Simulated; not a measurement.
# The 2H-MoSSe monolayer under a gate

How does the 2H-MoSSe monolayer take up charge from its gate?

Calculated with an electronic-structure code; plane-wave DFT, PBE-D3(BJ), built-in PAW, in the first sound run; inputs show where later runs differ.

### 1. Set-up

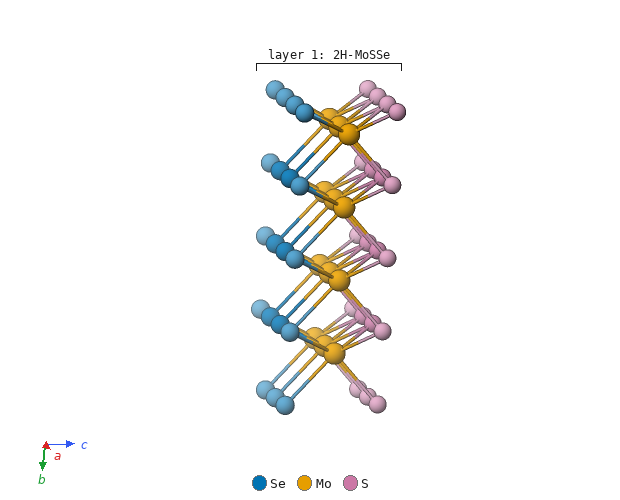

The cell as given, from the side, with the c axis across the page (selenium blue, molybdenum orange, sulfur pink). 2×3×1 cells are drawn. Some periodic images of atoms are drawn too.

The cell holds 3 atoms: 1 Se, 1 Mo and 1 S. Cell: a = 3.250 Å, b = 3.250 Å, c = 21.393 Å, α = 90.0°, β = 90.0°, γ = 120.0°. Vacuum lies along c.

### 2. Relaxation

The starting cell is a guess, so the in-plane lattice and the atoms are relaxed first, with the slab cut off from its images along the normal. The program lengthens the vector along the normal by itself, so c and the volume that it reports differ from the typed ones.

Contents of input.yaml:

```yaml
crystal:
  lattice:
    - [3.25, 0.0, 0.0]
    - [-1.625, 2.8145825623, 0.0]
    - [0.0, 0.0, 21.3930713782]
  atoms:
    - { symbol: Se, position: [0.3333333333, 0.6666666667, 0.4206969556] }
    - { symbol: Mo, position: [0.0, 0.0, 0.5052301876] }
    - { symbol: S, position: [0.3333333333, 0.6666666667, 0.5793030444] }
  periodic: [true, true, false]
kpoints:
  mp_grid: { grid: [12, 12, 1] }
hamiltonian:
  xc: pbe
  dispersion: d3bj
scf:
  occupations: { method: fermi_dirac, width: 0.05 }
  convergence: { dr2_threshold: 1.0e-09 }
relax:
  f_tol: 0.004
  max_steps: 90
  cell: {}
output:
  write_potential: true
  write_density: true
  volumetric_format: npy
```

Command:

```
> dft run input.yaml --threads 4 --pin off --max-ram 6144MiB --backend cpu --events-out ev --progress --plain --runs-dir out
```

Numbers of over 12 decimals in the logs are rounded to 6 here.

What it wrote:

```text
Warning: crystal.periodic: the lattice vector that does not repeat stood 0.000° off the slab's normal, 21.393 Å along it as the deck builds it. The run solves the slab on a vector along the normal, 30.586 Å long, with every atom where it was (on the deck's vector they left 18.00 Å outside them, and the widest stretch free of ions among them is 1.81 Å). A fractional position that the run reports is one of the run's ce [...]
Warning: relax.cell: scf.convergence.dr2_threshold = 1e-9 eV is looser than the 1.67247982601e-10 eV advised for a relaxation that steers and ends on the stress (1e-10 eV for each atom of the cell: 3, times the square of relax.cell.stress_2d_tol = 0.05 N/m over 13.4 Å (the atoms' height at the walk's start and 5 Å past either face), 3.733e-2 GPa, over a crystal's default 0.05). What an SCF threshold leaves in a stress goes as its square root, and in the free energy as the threshold itself, and one threshold admits the most on a small cell: [figures from the program's tests cut] Set scf.convergence.dr2_threshold to 1.67247982601e-10 eV or tighter. [rest of the remark cut]
crystal.periodic: the lattice vector that does not repeat stood 0.000° off the slab's normal, 21.393 Å along it as the deck builds it. The run solves the slab on a vector along the normal, 30.586 Å long, with every atom where it was (on the deck's vector they left 18.00 Å outside them, and the widest stretch free of ions among them is 1.81 Å). A fractional position that the run reports is one of the run's cell, which [...]
Engine: dft, x86_64-unknown-linux-gnu
Pseudopotentials: kind: paw
Pseudopotential: Se, paw, valence charge 16, recommended cutoff 420 eV (normal), Se.paw
Pseudopotential: Mo, paw, valence charge 14, recommended cutoff 420 eV (normal), Mo.paw
Pseudopotential: S, paw, valence charge 6, recommended cutoff 420 eV (normal), S.paw
Functional definition: PBE
  parameter kappa = 0.804
  parameter beta = 0.066725
  exchange = pbe_x(kappa = kappa, mu = beta*pi^2/3)
  correlation = pbe_c(beta = beta)
Crystal: 3 atoms, lattice volume = 279.783 Å³
Basis set: ecut = 420 eV, 5575 PW (Γ), exchange–correlation on 48×48×432 points (8 copies of the dense FFT grid, shifted against one another)
Bands: 22, of which v1, the nominal top of the filled ones, is band 18 counted from 1 (17 counted from 0)
Symmetry: 6 space group operations
Space group: P3m1 (ITA 156), of the structure as read, at distance tolerance 6.5e-5 Å
k-points: 19 of 144 (time reversal used)
Non-local potential: Se, projectors of the file, l = 0: 2, l = 1: 2, l = 2: 3, l = 3: 1
Non-local potential: Mo, projectors of the file, l = 0: 3, l = 1: 2, l = 2: 2, l = 3: 1
Non-local potential: S, projectors of the file, l = 0: 2, l = 1: 2, l = 2: 2
PAW form: soft (Blöchl's): semilocal exchange-correlation on the pseudo side does not see the compensation charge
PAW one-centre angular grid: Se, 590 points (default); XC on 64 Gauss nodes
PAW one-centre angular grid: Mo, 590 points (default); XC on 64 Gauss nodes
PAW one-centre angular grid: S, 110 points (default); XC on 64 Gauss nodes
Initial density: superposition of atomic densities (neutral atoms: chi_scale 0, normalization atom), corrected by the library's trained network
Initial wavefunctions: pseudopotential atomic-orbital guess
Functional: x = pbe(κ = 0.804, μ = 0.219515), c = pbe(β = 0.066725)
SCF iter   1: F=—  HF=-11330.359757 eV  |F-HF|=—  |Δ(HF+E_count)|=         —  Δρ=3.38e-3  dr2=2.33e-1  ethr=1.77e-3  ⟨swp⟩=13.4  Hψ=3267  notcnv=0
preconditioner: auto → Resta (q_TF=auto, 1.939 Å⁻¹)  ε∞=2.6  [insulator: Δε(μ)=1.397 eV  Ē_g=7.530 eV  σ=0.050 eV  W_gap=1.00  n_scr=18 (ndim 8)  ℏωp=9.4 eV  f_vac=0.765  D(μ)=0.00/eV (n_scr^D=0)  ε∞_Penn≈2.6  vacuum switching on, ρ_ref=4.1e-3 e/Å³]
SCF iter   2: F=—  HF=-11330.409017 eV  |F-HF|=—  |Δ(HF+E_count)|=   4.93e-2  Δρ=5.42e-3  dr2=8.04e-1  ethr=6.47e-4  ⟨swp⟩=4.3  Hψ=926  notcnv=0  recentre
SCF iter   3: F=—  HF=-11330.347532 eV  |F-HF|=—  |Δ(HF+E_count)|=   6.15e-2  Δρ=1.49e-3  dr2=4.80e-3  ethr=6.47e-4  ⟨swp⟩=3.1  Hψ=665  notcnv=0
SCF iter   4: F=—  HF=-11330.351655 eV  |F-HF|=—  |Δ(HF+E_count)|=   4.12e-3  Δρ=6.98e-4  dr2=4.18e-3  ethr=1.33e-5  ⟨swp⟩=3.9  Hψ=1145  notcnv=0
SCF iter   5: F=—  HF=-11330.351182 eV  |F-HF|=—  |Δ(HF+E_count)|=   4.73e-4  Δρ=2.20e-4  dr2=4.01e-4  ethr=1.16e-5  ⟨swp⟩=2.5  Hψ=479  notcnv=0
SCF iter   6: F=—  HF=-11330.351128 eV  |F-HF|=—  |Δ(HF+E_count)|=   5.46e-5  Δρ=1.28e-4  dr2=4.92e-5  ethr=1.11e-6  ⟨swp⟩=2.7  Hψ=715  notcnv=0
SCF iter   7: F=—  HF=-11330.351073 eV  |F-HF|=—  |Δ(HF+E_count)|=   5.52e-5  Δρ=2.52e-5  dr2=3.14e-6  ethr=1.37e-7  ⟨swp⟩=3.1  Hψ=867  notcnv=0
SCF iter   8: F=—  HF=-11330.351071 eV  |F-HF|=—  |Δ(HF+E_count)|=   1.12e-6  Δρ=9.39e-6  dr2=4.09e-7  ethr=8.72e-9  ⟨swp⟩=3.4  Hψ=937  notcnv=0
SCF iter   9: F=—  HF=-11330.351071 eV  |F-HF|=—  |Δ(HF+E_count)|=   1.58e-8  Δρ=1.88e-6  dr2=1.24e-8  ethr=1.14e-9  ⟨swp⟩=3.1  Hψ=846  notcnv=0
SCF iter  10: F=-11330.351071 eV  HF=-11330.351071 eV  |F-HF|=6.62e-10  |Δ(HF+E_count)|=   7.30e-9  Δρ=4.15e-7  dr2=6.62e-10  ethr=2.78e-12  ⟨swp⟩=11.6  Hψ=3946  notcnv=0
SCF 1 converged in 10 iterations: F = -11330.351071 eV  dr2 = 6.62e-10
  greatest PAW one-centre occupation: 1.000 electrons in one spin orbital (limit 2), on the Se atom at site 0 (counted from 0), in its partial waves of l = 2
relax step   1: F+E_penalty+E_count = -11330.35107143 eV  Δ(F+E_penalty+E_count) = +0.000e0 eV  max|allowed force component| = 1.534e0 eV/Å  Δτ_max = 0.0000 Å  P = -4.010 N/m  Ω = 279.783 Å³  fix = [c, alpha, beta]  reactions: c +0.000 N/m  (10 SCF iters, accepted)
Crystal: 3 atoms, lattice volume = 277.825 Å³
Basis set: ecut = 420 eV, 5527 PW (Γ), exchange–correlation on 48×48×432 points (8 copies of the dense FFT grid, shifted against one another)
Initial density: handed on by an earlier stage of this run
Initial wavefunctions: those handed on with the density
iter 1 solved again at ethr=4.60e-4 eV; its pass at ethr=3.10e-3 eV (dr2=1.66e-1 eV) is discarded
SCF iter   1: F=—  HF=-11330.327996 eV  |F-HF|=—  |Δ(HF+E_count)|=         —  Δρ=6.45e-3  dr2=1.68e-1  ethr=4.60e-4  ⟨swp⟩=2.4  Hψ=3350  notcnv=0
preconditioner: auto → Resta (q_TF=auto, 1.941 Å⁻¹)  ε∞=2.4  [insulator: Δε(μ)=1.119 eV  Ē_g=8.123 eV  σ=0.050 eV  W_gap=1.00  n_scr=18 (ndim 8)  ℏωp=9.5 eV  f_vac=0.778  D(μ)=0.00/eV (n_scr^D=0)  ε∞_Penn≈2.4  vacuum switching on, ρ_ref=4.8e-3 e/Å³]
SCF iter   2: F=—  HF=-11330.319455 eV  |F-HF|=—  |Δ(HF+E_count)|=   8.54e-3  Δρ=4.49e-3  dr2=1.35e-1  ethr=4.60e-4  ⟨swp⟩=3.4  Hψ=809  notcnv=0
[...]
preconditioner: auto → Resta (q_TF=auto, 1.945 Å⁻¹)  ε∞=2.4  [insulator: Δε(μ)=1.667 eV  Ē_g=7.913 eV  σ=0.050 eV  W_gap=1.00  n_scr=18 (ndim 8)  ℏωp=9.5 eV  f_vac=0.767  D(μ)=0.00/eV (n_scr^D=0)  ε∞_Penn≈2.4  vacuum switching on, ρ_ref=4.5e-3 e/Å³]
SCF iter   2: F=—  HF=-11330.489007 eV  |F-HF|=—  |Δ(HF+E_count)|=   3.23e-3  Δρ=2.81e-3  dr2=6.82e-2  ethr=1.85e-4  ⟨swp⟩=3.4  Hψ=782  notcnv=0
SCF iter   3: F=—  HF=-11330.481292 eV  |F-HF|=—  |Δ(HF+E_count)|=   7.72e-3  Δρ=1.46e-3  dr2=6.19e-3  ethr=1.85e-4  ⟨swp⟩=2.3  Hψ=582  notcnv=0
SCF iter   4: F=—  HF=-11330.481697 eV  |F-HF|=—  |Δ(HF+E_count)|=   4.06e-4  Δρ=7.48e-4  dr2=6.11e-3  ethr=1.72e-5  ⟨swp⟩=2.8  Hψ=868  notcnv=0
SCF iter   5: F=—  HF=-11330.481169 eV  |F-HF|=—  |Δ(HF+E_count)|=   5.29e-4  Δρ=2.87e-4  dr2=3.39e-4  ethr=1.70e-5  ⟨swp⟩=2.1  Hψ=497  notcnv=0
SCF iter   6: F=—  HF=-11330.481171 eV  |F-HF|=—  |Δ(HF+E_count)|=   2.53e-6  Δρ=1.27e-4  dr2=1.38e-4  ethr=9.42e-7  ⟨swp⟩=3.5  Hψ=924  notcnv=0
SCF iter   7: F=—  HF=-11330.481153 eV  |F-HF|=—  |Δ(HF+E_count)|=   1.87e-5  Δρ=2.46e-5  dr2=2.52e-6  ethr=3.83e-7  ⟨swp⟩=2.8  Hψ=701  notcnv=0
SCF iter   8: F=—  HF=-11330.481165 eV  |F-HF|=—  |Δ(HF+E_count)|=   1.29e-5  Δρ=9.68e-6  dr2=3.43e-7  ethr=6.99e-9  ⟨swp⟩=3.4  Hψ=803  notcnv=0
SCF iter   9: F=—  HF=-11330.481165 eV  |F-HF|=—  |Δ(HF+E_count)|=   1.10e-7  Δρ=4.20e-6  dr2=1.21e-7  ethr=9.54e-10  ⟨swp⟩=3.2  Hψ=776  notcnv=0
SCF iter  10: F=—  HF=-11330.481166 eV  |F-HF|=—  |Δ(HF+E_count)|=   1.63e-8  Δρ=6.27e-7  dr2=2.69e-9  ethr=3.36e-10  ⟨swp⟩=3.2  Hψ=851  notcnv=0
SCF iter  11: F=-11330.481166 eV  HF=-11330.481166 eV  |F-HF|=8.33e-10  |Δ(HF+E_count)|=   2.17e-9  Δρ=2.85e-7  dr2=9.73e-10  ethr=2.78e-12  ⟨swp⟩=13.3  Hψ=3504  notcnv=0
SCF 3 converged in 11 iterations: F = -11330.481166 eV  dr2 = 9.73e-10
relax step   3: F+E_penalty+E_count = -11330.48116552 eV  Δ(F+E_penalty+E_count) = -1.301e-1 eV  max|allowed force component| = 2.609e-1 eV/Å  Δτ_max = 0.0688 Å  P = -0.505 N/m  Ω = 274.279 Å³  energy of the carried Pulay correction = +1.290e-4 eV  fix = [c, alpha, beta]  reactions: c -0.000 N/m  (11 SCF iters, accepted)
[...]
relax step   4: F+E_penalty+E_count = -11330.48437021 eV  Δ(F+E_penalty+E_count) = -3.205e-3 eV  max|allowed force component| = 4.531e-2 eV/Å  Δτ_max = 0.0168 Å  P = +0.055 N/m  Ω = 274.238 Å³  energy of the carried Pulay correction = +1.300e-4 eV  fix = [c, alpha, beta]  reactions: c +0.000 N/m  (9 SCF iters, accepted)
[...]
relax step   5: F+E_penalty+E_count = -11330.48446159 eV  Δ(F+E_penalty+E_count) = -9.138e-5 eV  max|allowed force component| = 1.500e-3 eV/Å  Δτ_max = 0.0026 Å  P = -0.000 N/m  Ω = 274.154 Å³  energy of the carried Pulay correction = +1.320e-4 eV  fix = [c, alpha, beta]  reactions: c -0.000 N/m  (7 SCF iters, accepted)
Initial wavefunctions: pseudopotential atomic-orbital guess (no wavefunctions were taken with the density)
iter 1 solved again at ethr=6.58e-8 eV; its pass at ethr=3.10e-3 eV (dr2=2.37e-5 eV) is discarded
SCF iter   1: F=—  HF=-11330.484288 eV  |F-HF|=—  |Δ(HF+E_count)|=         —  Δρ=1.23e-5  dr2=6.02e-8  ethr=6.58e-8  ⟨swp⟩=6.8  Hψ=5555  notcnv=0
preconditioner: auto → Resta (q_TF=auto, 1.945 Å⁻¹)  ε∞=2.4  [insulator: Δε(μ)=1.672 eV  Ē_g=7.919 eV  σ=0.050 eV  W_gap=1.00  n_scr=18 (ndim 8)  ℏωp=9.5 eV  f_vac=0.770  D(μ)=0.00/eV (n_scr^D=0)  ε∞_Penn≈2.4  vacuum switching on, ρ_ref=4.5e-3 e/Å³]
SCF iter   2: F=—  HF=-11330.484321 eV  |F-HF|=—  |Δ(HF+E_count)|=   3.32e-5  Δρ=6.17e-6  dr2=1.49e-8  ethr=1.67e-10  ⟨swp⟩=4.2  Hψ=1097  notcnv=0
SCF iter   3: F=—  HF=-11330.484321 eV  |F-HF|=—  |Δ(HF+E_count)|=   1.47e-8  Δρ=1.30e-6  dr2=3.27e-9  ethr=4.14e-11  ⟨swp⟩=2.9  Hψ=830  notcnv=0
SCF iter   4: F=—  HF=-11330.484321 eV  |F-HF|=—  |Δ(HF+E_count)|=   1.41e-9  Δρ=8.06e-7  dr2=5.25e-9  ethr=2.78e-12  ⟨swp⟩=17.1  Hψ=3774  notcnv=0
SCF iter   5: F=-11330.484321 eV  HF=-11330.484321 eV  |F-HF|=2.38e-10  |Δ(HF+E_count)|=  4.44e-10  Δρ=2.92e-7  dr2=5.52e-10  ethr=2.78e-12  ⟨swp⟩=9.2  Hψ=2728  notcnv=0
SCF 6 converged in 5 iterations: F = -11330.484321 eV  dr2 = 5.52e-10
relax step   6: F+E_penalty+E_count = -11330.48432096 eV  Δ(F+E_penalty+E_count) = +1.406e-4 eV  max|allowed force component| = 1.462e-3 eV/Å  Δτ_max = 0.0000 Å  P = +0.001 N/m  Ω = 274.154 Å³  fix = [c, alpha, beta]  reactions: c +0.000 N/m  stress off target by 7.40e-4 N/m on what of the cell is left free  SCF on the basis re-selected at this cell (its energy is not comparable with the rows above)  (5 SCF iters)
basis re-selected at this cell: Δ(F+E_penalty+E_count) = +1.406e-4 eV, ΔP = +0.001 N/m vs the last step (what re-selecting the basis moved, of the pressure what is left beyond the Pulay correction that the steps carried, after the strain that the cell walked since its last selection, with what the two solves' SCF thresholds leave and, on support functions, any second-order correction that the steps lacked; it is no m [...]
WARN: The output density's exchange-correlation potential varies sharply where the density is thin. Do not read a vacuum level from v_tot or v_xc, or from such a field of the output density. On a cell that repeats whose density bears no net charge and no dipole along the vacuum's axis use v_es (v_loc + v_h of the components); under efield.dipole_correction with no amplitude use v_es + v_field, which holds any externa [...]
SCF converged after 5 iterations
Free energy (F): -11330.484321 eV
Harris-Foulkes:  -11330.484321 eV  (|F-HF|=2.38e-10)
Internal energy: -11330.484321 eV  (E = F + TS)
E sigma→0 (E₀):  -11330.484321 eV
Fermi energy:    -4.794136 eV
--- Per-component energies (eV) ---
  E_band       = -1096.495948
  E_kinetic    = 667.846541
  E_local      = -83983.432996  (includes V_loc(G=0)·N_el)
  E_nonlocal   = -424.493996
  E_hartree    = 41494.597222
  E_xc         = -385.671304
  E_vxc        = -415.800436  (∫ρ·V_xc dr)
  E_paw        = -5712.777513  (= ΣΔE_a)
  E_vpaw       = 70.194060  (= ΣTr[D̂ρ^β])
  E_aug_tail   = -0.000558  (compensation charges beyond the density's cutoff)
  E_ewald      = 37014.448493
  E_disp       = -1.000212  (pairwise vdW)
  E_smearing   = -0.000000  (= −TS)
  E_closure    = 0.000000  (closes the sum)
  Σ components = -11330.484321   (vs F -11330.484321, Δ=0.00e0)
--- Forces (eV/Å), atoms counted from 1 ---
  atom   1  Se     0.00000000    -0.00000000     0.00029978
  atom   2  Mo     0.00000000    -0.00000000     0.00116145
  atom   3  S      0.00000000    -0.00000000    -0.00146205
  max |Σ_I F_I| component: 8.18e-7 eV/Å
--- 2D stress c σ (N/m, compression-positive) ---
        0.000740       0.000000      -0.000000
        0.000000       0.000740       0.000000
       -0.000000       0.000000       0.000000
  P = ½ c Tr σ = 0.0007 N/m
--- Band table (eV; the first three rows and the last of 19) ---
  k-point 0: bands = [... 14 lower, -7.6120, -6.7574, -6.7574, -5.7049, -2.7310, -2.7310, -2.3963, -2.3963]
  k-point 1: bands = [... 14 lower, -7.7963, -6.8952, -6.6982, -5.7303, -2.9158, -2.8034, -2.6506, -2.4535]
  k-point 2: bands = [... 14 lower, -7.8200, -7.1259, -6.7660, -5.9132, -3.4737, -2.9971, -2.9031, -2.1591]
  k-point 18: bands = [... 14 lower, -9.0790, -8.5581, -7.7733, -5.6176, -3.9459, -2.8069, -2.2310, -0.8730]
  the weakly bound empty levels are not read free of the cell's end (no_gap_told)
--- Relaxed structure (5 steps of the walk, 4 accepted, 1 SCFs on fresh bases) ---
  F+E_penalty+E_count = -11330.48432096 eV   max|allowed force component| = 1.462e-3 eV/Å   (the final SCF, on the basis selected at the relaxed cell)
  cell:  # Å, volume = 274.1536 Å³
    - [3.217135, -2.432469539093187e-18, 0]
    - [-1.608568, 2.786121, 0]
    - [0, 0, 30.586143]
  atoms:
    - { symbol: Se, position: [0.333333, 0.666667, 0.296965] }
    - { symbol: Mo, position: [2.4671622769088904e-17, 4.934324553817781e-17, 0.352852] }
    - { symbol: S, position: [0.333333, 0.666667, 0.402996] }
```

Run time: 23 s. Hardware: 4 threads of AMD EPYC 9R45, shared host; peak memory 0.68 GiB; 44 s of CPU time.

The steps of the relaxation:

| step | energy less that of the first step (eV) | largest force component (eV/Å) | volume (Å³) |
| --- | --- | --- | --- |
| 1 | 0.0000 | 1.5340 | 279.78 |
| 2 | 0.0504 | 2.5484 | 277.82 |
| 3 | -0.1301 | 0.2609 | 274.28 |
| 4 | -0.1333 | 0.0453 | 274.24 |
| 5 | -0.1334 | 0.0015 | 274.15 |
| 6* | -0.1333 | 0.0015 | 274.15 |

Relaxation steps marked * repeat the geometry before them on a plane-wave basis chosen anew for their cell, so energy and pressure can jump there. Relaxation step 2 was tried and not accepted.

Forces are held to the 6 operations that the run works with; a distortion that breaks them can't arise in this run.

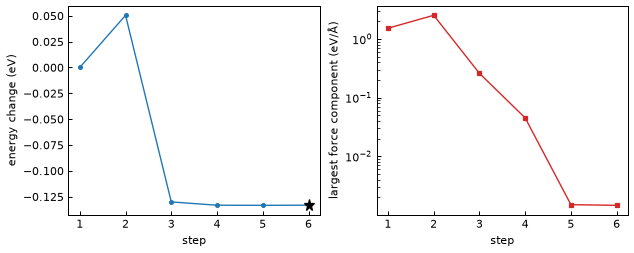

Energy and largest force along the relaxation. Stars mark steps on a basis chosen anew.

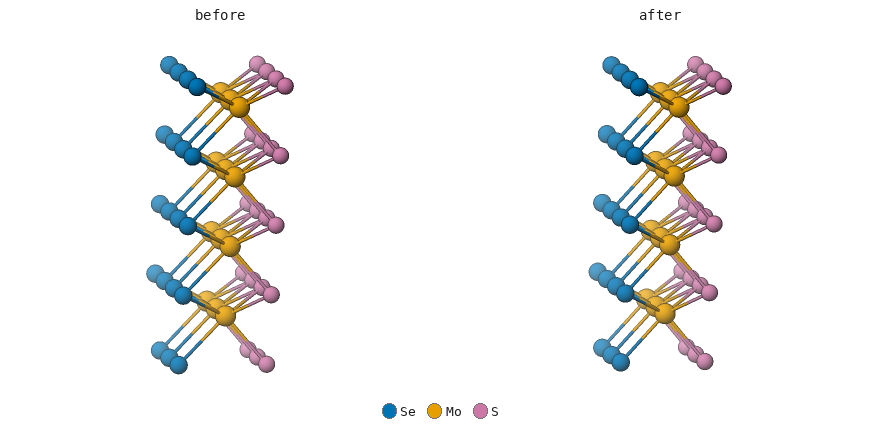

Before and after, at one scale.

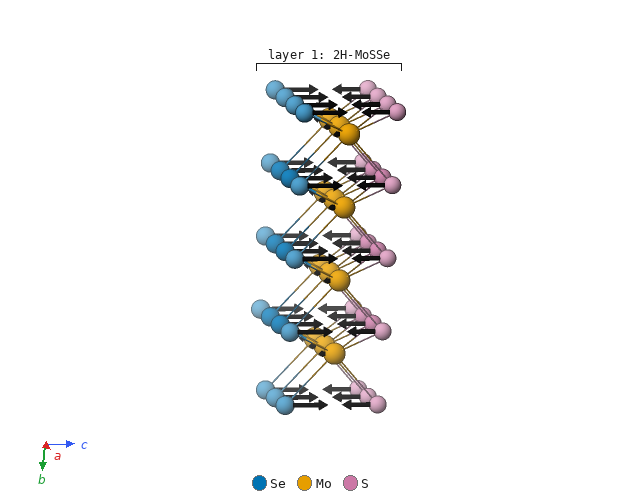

Displacements in the relaxation, exaggerated, measured against the changing cell; the longest in the cell stands for 0.08 Å. 2×3×1 cells are drawn. Some periodic images of atoms are drawn too.

| cell as run | before | after | change |
| --- | --- | --- | --- |
| a (Å) | 3.250 | 3.217 | -1.0 % |
| b (Å) | 3.250 | 3.217 | -1.0 % |

The atoms that moved most (Å, along periodic axes as changes of fractional coordinates times the final cell, across vacuum about the mean position):

| atom | dx | dy | dz | length |
| --- | --- | --- | --- | --- |
| Se1 | 0.000 | 0.000 | 0.083 | 0.083 |
| S3 | 0.000 | 0.000 | -0.067 | 0.067 |
| Mo2 | 0.000 | 0.000 | -0.016 | 0.016 |

The relaxed structure:

```cif
data_structure
_symmetry_space_group_name_H-M 'P 1'
_symmetry_Int_Tables_number 1
_cell_length_a 3.2171
_cell_length_b 3.2171
_cell_length_c 30.5861
_cell_angle_alpha 90.000
_cell_angle_beta 90.000
_cell_angle_gamma 120.000
_cell_volume 274.15
loop_
_atom_site_label
_atom_site_type_symbol
_atom_site_fract_x
_atom_site_fract_y
_atom_site_fract_z
_atom_site_occupancy
Se1 Se 0.33333 0.66667 0.29697 1
Mo2 Mo 0.00000 0.00000 0.35285 1
S3 S 0.33333 0.66667 0.40300 1
```

The lattice constant a goes from 3.250 to 3.217 Å.

(Part 1 of 3 ends here.)

[Logs are printed without paths, hosts, clocks, repeated set-up lines and the standing remarks that a program may print on its own settings, such as how far it seeks lower states.]

[Hosts, paths, dates, database ids (printed as entryN), source tags and the programs' standing remarks are cut or masked in the printed files.]

[Maps of the electrostatic potential energy from the program leave out the sawtooth potential of an applied field or a dipole correction, so their vacuum need not be flat; planar profiles and work functions include it.]
